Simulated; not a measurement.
## Frequency calculation, with input and output: C₂H₅FNSi

The run: frequency calculation of C₂H₅FNSi, multiplicity 2. Method and program: HF/STO-3G, UHF.

The geometry was optimised with HF/STO-3G. Figures and captions count atoms from 1; the log counts them from 0 in places.

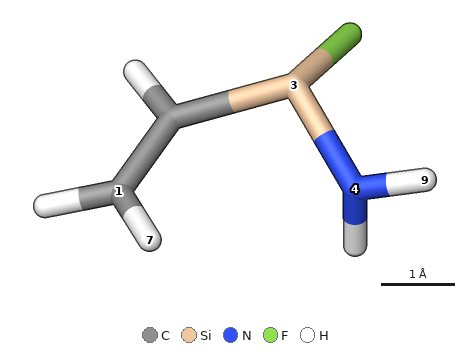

Figure 1. The structure as given in the input (stick view, seen at a tilt; atoms are numbered from 1 in the order of the input). Bond lengths as drawn: C–C 1.36 Å, C–H 1.08 Å, C–Si 1.83 Å, F–Si 1.62 Å, H–N 1.02 Å and N–Si 1.74 Å.

Key numbers

- outcome: converged
- total energy: −515.059238 hartree
- basis functions: 34
- largest force: 0.002 eV/Å
- ⟨S²⟩: 1.111
- zero-point energy: 0.080929 hartree
- dipole moment: 0.73 D
- wavenumbers, lowest and highest: 120 and 4147 cm⁻¹
- hardware: 1 thread of Arm Neoverse V2, 112 GiB of memory available, shared host
- wall time: 35 s
- peak memory: 0.092 GiB

⟨S²⟩ is 1.11 against 0.75 for a pure state: the solution is spin-contaminated.

Input
```yaml
crystal:
  periodic: [false, false, false]
  atoms:
    - symbol: C
      position_ang: [-0.759943, 1.215767, -0.981970]
    - symbol: C
      position_ang: [-0.675310, -0.143731, -0.906657]
    - symbol: Si
      position_ang: [0.689561, -1.043439, -0.088990]
    - symbol: "N"
      position_ang: [1.221257, -0.116343, 1.280593]
    - symbol: F
      position_ang: [0.133050, -2.484693, 0.413705]
    - symbol: H
      position_ang: [-1.542493, 1.718506, -1.536688]
    - symbol: H
      position_ang: [-0.054719, 1.862439, -0.474780]
    - symbol: H
      position_ang: [-1.403991, -0.713499, -1.471492]
    - symbol: H
      position_ang: [1.979280, -0.523399, 1.830088]
    - symbol: H
      position_ang: [0.496609, 0.177191, 1.939189]
basis:
  gaussian:
    orbitals: STO-3G
magnetization:
  spin_polarized: true
  initial_magnetization: 1
hamiltonian:
  xc: hf
phonons:
  temperatures:
    t_min: 298.15
    t_max: 298.15
    t_step: 1
```

Command:
```bash
dft run job.yaml --threads 1 --pin off --max-ram 3480MiB --events-out events.jsonl --progress --plain --runs-dir runs
```

Output
```
Functional definition: HF
  name "HF"
  exchange = exact_x
  correlation = 0
487 factors; integrals over basis functions are off by at most 1.4e-5 eV
mean field evaluation 1: about -14012.5956 eV, gradient 1.6e1 eV
mean field evaluation 2: about -14012.6949 eV, gradient 1.6e1 eV
mean field evaluation 4: about -14015.1166 eV, gradient 1.8e0 eV
mean field evaluation 8: about -14015.1912 eV, gradient 8.3e-1 eV
mean field evaluation 16: about -14015.4759 eV, gradient 1.6e-4 eV
mean field -14015.47586785 eV, -515.0592381126 hartree, gradient 1.7e-5 eV, S^2 1.110970; 0 other end points of the search recorded, 0 dependent functions left out
the calculation of the forces begins
reference -14015.47586785 eV, -515.0592381126 hartree; 24, 23 occupied and 10, 11 virtual orbitals, 487 factors
these checks for a lower state are left out or cut short: stability, starts, cluster_reference, orbital_swaps, neighbouring_geometries, increment
487 factors; integrals over basis functions are off by at most 1.4e-5 eV
mean field -14015.47568468 eV, -515.0592313813 hartree, gradient 2.3e-6 eV, S^2 1.110647; 0 other end points of the search recorded, 0 dependent functions left out
[... from here on the field's lines of each further geometry are left out, up to the last ...]
the calculation of the forces begins
reference -14015.47578260 eV, -515.0592349797 hartree; 24, 23 occupied and 10, 11 virtual orbitals, 487 factors
these checks for a lower state are left out or cut short: stability, starts, cluster_reference, orbital_swaps, neighbouring_geometries, increment
487 factors; integrals over basis functions are off by at most 1.4e-5 eV
mean field -14015.47578355 eV, -515.0592350146 hartree, gradient 2.3e-6 eV, S^2 1.110963; 0 other end points of the search recorded, 0 dependent functions left out
the calculation of the forces begins
reference -14015.47578355 eV, -515.0592350146 hartree; 24, 23 occupied and 10, 11 virtual orbitals, 487 factors
Total energy: -14015.47586785 eV, -515.0592381126 hartree
Atom 0 at    -0.759943     1.215767    -0.981970 Å, force     0.001333     0.000144    -0.001210 eV/Å
Atom 1 at    -0.675310    -0.143731    -0.906657 Å, force    -0.000728     0.000450     0.000386 eV/Å
Atom 2 at     0.689561    -1.043439    -0.088990 Å, force    -0.000106    -0.000823    -0.000709 eV/Å
Atom 3 at     1.221257    -0.116343     1.280593 Å, force    -0.000786     0.000577     0.000318 eV/Å
Atom 4 at     0.133050    -2.484693     0.413705 Å, force     0.000318     0.000777     0.000426 eV/Å
Atom 5 at    -1.542493     1.718506    -1.536688 Å, force    -0.000418    -0.000102     0.000794 eV/Å
Atom 6 at    -0.054719     1.862439    -0.474780 Å, force    -0.000418     0.000042     0.000149 eV/Å
Atom 7 at    -1.403991    -0.713499    -1.471492 Å, force     0.000298    -0.000283    -0.000109 eV/Å
Atom 8 at     1.979280    -0.523399     1.830088 Å, force     0.000877    -0.000736     0.000182 eV/Å
Atom 9 at     0.496609     0.177191     1.939189 Å, force    -0.000369    -0.000046    -0.000227 eV/Å
Dipole moment:     0.130906    -0.047422    -0.061159 e Å
Vibrations: 119.79 162.24 186.50 280.35 322.90 421.42 544.50 569.73 776.11 936.87 961.98 1004.11 1062.80 1103.66 1175.63 1353.79 1575.56 1772.74 1998.30 3626.59 3669.77 3788.10 3962.77 4147.46 cm⁻¹, zero-point energy 2.202188 eV
```

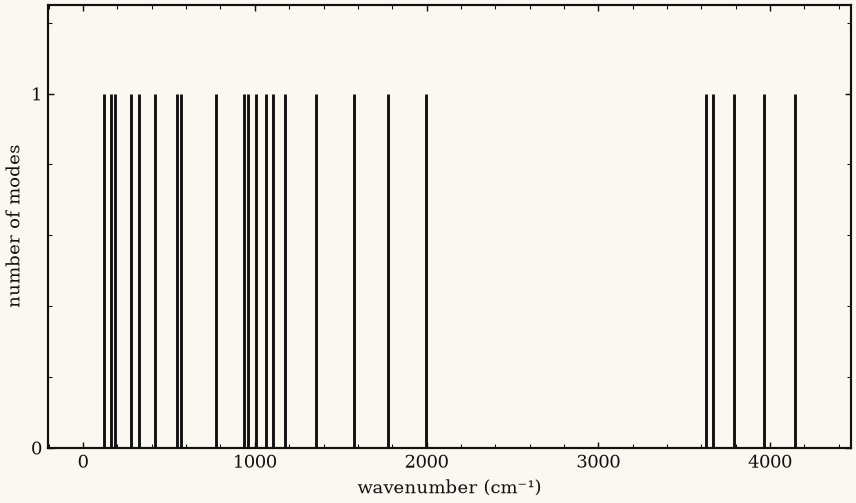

Figure 2. Harmonic vibrational wavenumbers from the force constants; neighbouring modes closer than 18 cm⁻¹ are counted in one stick. 24 modes from 120 to 4147 cm⁻¹, none imaginary.

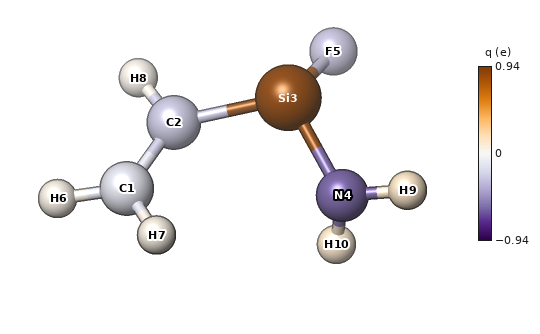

Figure 3. Mulliken charges, as the colour of each atom (ball-and-stick view, seen at a tilt; atoms are numbered from 1 in the order of the input; Mulliken charges depend strongly on the basis). By element: C −0.27 to −0.12, Si +0.90, N −0.60, F −0.33 and H +0.05 to +0.14 e.
